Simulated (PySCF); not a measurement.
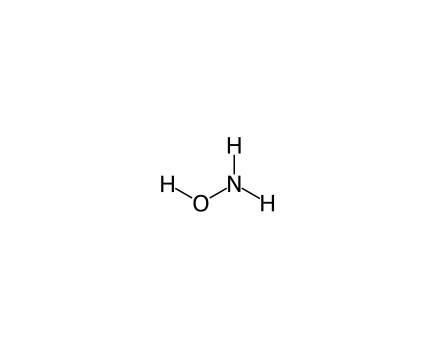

The picture comes from a calculation with PySCF.

2D structure.

Question: Give its SMILES.

Answer: NO

Question: What is the molecular formula?

Answer: H3NO.

Question: An optimisation with PBE0-D3(BJ)/def2-SVP gave a structure of which point group?

Answer: Cs.

The PBE0-D3(BJ)/def2-SVP geometry optimisation behind this (5 atoms in its input) needed 2.2 s of wall time on one thread (processor not recorded).
